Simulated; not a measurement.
C$_{2}$H$_{7}$AlO: geometry relaxation (part 2 of 2)

The same run, continued: C$_{2}$H$_{7}$AlO, SMILES [CH3][Al]([CH3])[OH]; HF/3-21G, RHF. The geometry comes from this level: PBE0-D4/def2-TZVP.

Geometry of the input (Å):
```
C  -0.0159  1.5137  -1.0557
Al -0.2294  -0.2423  -0.2466
C  0.5375  -0.7542  1.4758
O  -1.1359  -1.3699  -1.1484
H  1.0378  1.8072  -1.1050
H  -0.5230  2.2837  -0.4642
H  -0.4255  1.5482  -2.0677
H  1.5304  -1.1971  1.3372
H  -0.0688  -1.4951  2.0045
H  0.6670  0.1080  2.1362
H  -1.3086  -2.2595  -0.8455
```

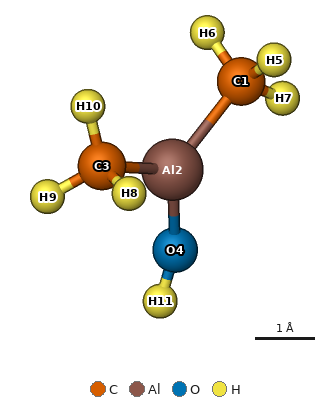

Figure 1. The geometry at step 6 of the log (ball-and-stick view, seen at a tilt; atoms are numbered from 1 in the order of the input).

Log, continued
```
relax step  38: F+E_penalty+E_count = -10734.86323234 eV  Δ(F+E_penalty+E_count) = -3.105e-5 eV  max|allowed force component| = 1.268e-2 eV/Å  Δτ_max = 0.0134 Å  (34 SCF iters, accepted)
relax step  39: F+E_penalty+E_count = -10734.86326578 eV  Δ(F+E_penalty+E_count) = -3.344e-5 eV  max|allowed force component| = 8.758e-3 eV/Å  Δτ_max = 0.0215 Å  (34 SCF iters, accepted)
relax step  40: F+E_penalty+E_count = -10734.86327620 eV  Δ(F+E_penalty+E_count) = -1.042e-5 eV  max|allowed force component| = 6.902e-3 eV/Å  Δτ_max = 0.0103 Å  (33 SCF iters, accepted)
relax step  41: F+E_penalty+E_count = -10734.86328228 eV  Δ(F+E_penalty+E_count) = -6.084e-6 eV  max|allowed force component| = 1.196e-3 eV/Å  Δτ_max = 0.0069 Å  (34 SCF iters, accepted)
relax step  42: F+E_penalty+E_count = -10734.86328444 eV  Δ(F+E_penalty+E_count) = -2.161e-6 eV  max|allowed force component| = 8.973e-4 eV/Å  Δτ_max = 0.0052 Å  (34 SCF iters, accepted)
relax step  43: F+E_penalty+E_count = -10734.86328632 eV  Δ(F+E_penalty+E_count) = -1.880e-6 eV  max|allowed force component| = 1.543e-3 eV/Å  Δτ_max = 0.0053 Å  (34 SCF iters, accepted)
the calculation of the forces begins
reference -10734.86328839 eV, -394.4989494967 hartree; 20, 20 occupied and 34, 34 virtual orbitals, 674 factors
relax step  44: F+E_penalty+E_count = -10734.86328839 eV  Δ(F+E_penalty+E_count) = -2.068e-6 eV  max|allowed force component| = 1.744e-3 eV/Å  Δτ_max = 0.0070 Å  (34 SCF iters, accepted)
674 factors; integrals over basis functions are off by at most 6.4e-4 eV
mean field evaluation 416: about -10734.8633 eV, gradient 3.9e-3 eV
mean field -10734.86328839 eV, -394.4989494967 hartree, gradient 6.6e-6 eV, S^2 0.000000; 1 other end points of the search recorded, 0 dependent functions left out
the calculation of the forces begins
reference -10734.86328839 eV, -394.4989494967 hartree; 20, 20 occupied and 34, 34 virtual orbitals, 674 factors
Total energy: -10734.86328839 eV, -394.4989494967 hartree
Atom 0 at    -0.078864     1.534570    -1.021818 Å, force     0.000091    -0.001099     0.000894 eV/Å
Atom 1 at    -0.223953    -0.258707    -0.189314 Å, force     0.001646     0.000625     0.000031 eV/Å
Atom 2 at     0.707240    -0.774766     1.487825 Å, force     0.000340    -0.000316     0.000398 eV/Å
Atom 3 at    -1.190033    -1.375816    -0.966330 Å, force    -0.000207     0.000304     0.000103 eV/Å
Atom 4 at     0.557498     2.210033    -0.456770 Å, force     0.000902     0.000892     0.000812 eV/Å
Atom 5 at    -1.060519     1.996709    -1.112877 Å, force    -0.001744     0.000765    -0.000013 eV/Å
Atom 6 at     0.325454     1.458801    -2.030012 Å, force     0.000452    -0.000551    -0.001377 eV/Å
Atom 7 at     1.372049    -1.621771     1.322803 Å, force    -0.000870     0.000941     0.000073 eV/Å
Atom 8 at    -0.004611    -1.078869     2.254228 Å, force     0.000565     0.000313    -0.000316 eV/Å
Atom 9 at     1.302898     0.038522     1.894108 Å, force    -0.000444    -0.000657    -0.000018 eV/Å
Atom 10 at    -1.641559    -2.186007    -1.161241 Å, force    -0.000732    -0.001215    -0.000589 eV/Å
Dipole moment:    -0.064080    -0.218930     0.033273 e Å
```

Trajectory as extended XYZ (Å, eV, eV/Å), 9 of the 44 frames kept, from step=1 to step=44
```
11
Properties=species:S:1:pos:R:3:forces:R:3 step=1 energy=-10734.73209
C    -0.0159    1.5137   -1.0557    0.1481   0.7455  -0.2061
Al   -0.2294   -0.2423   -0.2466   -0.2109   0.0715  -0.4180
C     0.5375   -0.7542    1.4758    0.3057  -0.2427   0.6014
O    -1.1359   -1.3699   -1.1484    0.2126  -0.0303   0.4077
H     1.0378    1.8072   -1.1050   -0.1973  -0.0187  -0.0432
H    -0.5230    2.2837   -0.4642    0.0739  -0.0993  -0.1506
H    -0.4255    1.5482   -2.0677    0.0876  -0.0271   0.2179
H     1.5304   -1.1971    1.3372   -0.1647   0.0582   0.0556
H    -0.0688   -1.4951    2.0045    0.1296   0.1470  -0.0346
H     0.6670    0.1080    2.1362   -0.0548  -0.1748  -0.1236
H    -1.3086   -2.2595   -0.8455   -0.3297  -0.4292  -0.3064
11
Properties=species:S:1:pos:R:3:forces:R:3 step=6 energy=-10734.85196
C    -0.0268    1.5171   -1.0525    0.0156   0.0088   0.0194
Al   -0.2213   -0.2735   -0.2222    0.0010  -0.0082   0.0009
C     0.5942   -0.7351    1.5308    0.0061   0.0146   0.0057
O    -1.1048   -1.4259   -1.0529   -0.0524  -0.1041  -0.0214
H     1.0110    1.8463   -1.0541   -0.0023   0.0052   0.0000
H    -0.5964    2.2676   -0.5054   -0.0045   0.0006  -0.0074
H    -0.3809    1.5207   -2.0796   -0.0063  -0.0215   0.0060
H     1.5515   -1.2386    1.3954   -0.0065  -0.0038  -0.0028
H    -0.0389   -1.4057    2.1084   -0.0012   0.0024  -0.0073
H     0.7790    0.1505    2.1344    0.0069   0.0033   0.0013
H    -1.5011   -2.2807   -1.1817    0.0437   0.1028   0.0056
11
Properties=species:S:1:pos:R:3:forces:R:3 step=12 energy=-10734.85454
C    -0.0374    1.5163   -1.0449   -0.0015  -0.0030  -0.0086
Al   -0.2151   -0.2765   -0.2160    0.0068   0.0036   0.0070
C     0.6113   -0.7359    1.5318    0.0009  -0.0040  -0.0045
O    -1.0998   -1.4277   -1.0406   -0.0074  -0.0140  -0.0062
H     0.9795    1.8973   -0.9764    0.0027   0.0026   0.0050
H    -0.6840    2.2417   -0.5523   -0.0069   0.0064   0.0015
H    -0.3179    1.4911   -2.0946    0.0033  -0.0040   0.0038
H     1.5181   -1.3244    1.3932   -0.0009  -0.0028  -0.0047
H    -0.0600   -1.3306    2.1484   -0.0035   0.0030   0.0025
H     0.8845    0.1522    2.0963    0.0040   0.0052   0.0034
H    -1.5137   -2.2609   -1.2242    0.0024   0.0069   0.0007
11
Properties=species:S:1:pos:R:3:forces:R:3 step=17 energy=-10734.85719
C    -0.0511    1.5221   -1.0390    0.0145   0.0454  -0.0088
Al   -0.2104   -0.2729   -0.2110   -0.0152  -0.0002   0.0013
C     0.6333   -0.7439    1.5247    0.0251  -0.0034   0.0085
O    -1.1058   -1.4210   -1.0274    0.0038   0.0070   0.0008
H     0.9180    1.9796   -0.8425   -0.0662  -0.0192  -0.0175
H    -0.8132    2.2006   -0.6512    0.0426  -0.0399  -0.0281
H    -0.1890    1.4653   -2.1173    0.0141   0.0132   0.0535
H     1.4670   -1.4316    1.3778   -0.0230   0.0180   0.0134
H    -0.0729   -1.2410    2.1883    0.0127   0.0077  -0.0095
H     1.0183    0.1316    2.0430   -0.0055  -0.0241  -0.0132
H    -1.5286   -2.2460   -1.2247   -0.0028  -0.0044  -0.0004
11
Properties=species:S:1:pos:R:3:forces:R:3 step=23 energy=-10734.85960
C    -0.0565    1.5255   -1.0353   -0.0006  -0.0096   0.0051
Al   -0.2116   -0.2696   -0.2073    0.0097   0.0029  -0.0043
C     0.6524   -0.7525    1.5153   -0.0008   0.0007  -0.0026
O    -1.1259   -1.4084   -1.0166   -0.0023   0.0007   0.0046
H     0.8482    2.0463   -0.7330    0.0133   0.0034   0.0115
H    -0.9011    2.1537   -0.7554   -0.0207   0.0100   0.0021
H    -0.0602    1.4545   -2.1199    0.0026  -0.0067  -0.0171
H     1.4428   -1.4873    1.3651   -0.0011  -0.0019  -0.0022
H    -0.0632   -1.1966    2.2053   -0.0001  -0.0014   0.0050
H     1.0959    0.1100    2.0062    0.0002   0.0002  -0.0013
H    -1.5551   -2.2328   -1.2039   -0.0001   0.0017  -0.0008
11
Properties=species:S:1:pos:R:3:forces:R:3 step=28 energy=-10734.86088 accepted=F
C    -0.0657    1.5291   -1.0305   -0.0108   0.0912  -0.0439
Al   -0.2143   -0.2644   -0.1981   -0.0074  -0.0075   0.0054
C     0.6780   -0.7620    1.5060    0.0096  -0.0006   0.0096
O    -1.1531   -1.3938   -0.9906    0.0051   0.0064   0.0018
H     0.7404    2.1242   -0.5995   -0.1162  -0.0621  -0.0738
H    -0.9973    2.0892   -0.9055    0.1487  -0.0698  -0.0330
H     0.1098    1.4405   -2.1049   -0.0201   0.0399   0.1484
H     1.4164   -1.5479    1.3458   -0.0166   0.0175   0.0082
H    -0.0409   -1.1479    2.2283    0.0197   0.0082  -0.0141
H     1.1888    0.0820    1.9640   -0.0120  -0.0247  -0.0105
H    -1.5965   -2.2064   -1.1943    0.0000   0.0017   0.0019
11
Properties=species:S:1:pos:R:3:forces:R:3 step=33 energy=-10734.86245
C    -0.0670    1.5288   -1.0290   -0.0010   0.0479  -0.0223
Al   -0.2160   -0.2640   -0.1961   -0.0133  -0.0008   0.0073
C     0.6869   -0.7654    1.5009    0.0107  -0.0060  -0.0034
O    -1.1670   -1.3879   -0.9816    0.0002  -0.0047  -0.0009
H     0.6915    2.1495   -0.5559   -0.0442  -0.0300  -0.0300
H    -1.0177    2.0610   -0.9672    0.0590  -0.0289  -0.0097
H     0.1770    1.4435   -2.0878   -0.0114   0.0123   0.0567
H     1.4168   -1.5575    1.3363   -0.0050   0.0040   0.0032
H    -0.0281   -1.1434    2.2303    0.0027   0.0024  -0.0014
H     1.2089    0.0746    1.9521   -0.0039  -0.0050  -0.0022
H    -1.6197   -2.1964   -1.1813    0.0062   0.0089   0.0027
11
Properties=species:S:1:pos:R:3:forces:R:3 step=39 energy=-10734.86327
C    -0.0755    1.5332   -1.0243    0.0012   0.0059  -0.0028
Al   -0.2236   -0.2585   -0.1892   -0.0058  -0.0034  -0.0015
C     0.7046   -0.7739    1.4898    0.0034   0.0005   0.0000
O    -1.1912   -1.3750   -0.9655    0.0004  -0.0025  -0.0001
H     0.5784    2.2020   -0.4709   -0.0050  -0.0027  -0.0044
H    -1.0542    2.0057   -1.0966    0.0088  -0.0035   0.0004
H     0.3089    1.4534   -2.0402   -0.0033   0.0011   0.0078
H     1.3907   -1.6029    1.3198   -0.0020   0.0019   0.0006
H    -0.0062   -1.1045    2.2462    0.0011   0.0014  -0.0011
H     1.2780    0.0478    1.9111   -0.0011  -0.0027   0.0000
H    -1.6442   -2.1847   -1.1595    0.0022   0.0039   0.0011
11
Properties=species:S:1:pos:R:3:forces:R:3 step=44 energy=-10734.86329
C    -0.0789    1.5346   -1.0218    0.0001  -0.0011   0.0009
Al   -0.2240   -0.2587   -0.1893    0.0016   0.0006   0.0000
C     0.7072   -0.7748    1.4878    0.0003  -0.0003   0.0004
O    -1.1900   -1.3758   -0.9663   -0.0002   0.0003   0.0001
H     0.5575    2.2100   -0.4568    0.0009   0.0009   0.0008
H    -1.0605    1.9967   -1.1129   -0.0017   0.0008   0.0000
H     0.3255    1.4588   -2.0300    0.0005  -0.0006  -0.0014
H     1.3720   -1.6218    1.3228   -0.0009   0.0009   0.0001
H    -0.0046   -1.0789    2.2542    0.0006   0.0003  -0.0003
H     1.3029    0.0385    1.8941   -0.0004  -0.0007   0.0000
H    -1.6416   -2.1860   -1.1612   -0.0007  -0.0012  -0.0006
```

Key numbers

```csv
quantity,value
outcome,converged
total energy,−394.498949 hartree
basis functions,54
largest force,0.002 eV/Å
SCF solution under orbital rotations,stable
HOMO,−10.14 eV
LUMO,3.14 eV
dipole moment,1.11 D
hardware,"1 thread of Arm Neoverse N1, 112 GiB of memory available, shared host"
wall time,71 s
peak memory,0.11 GiB
```
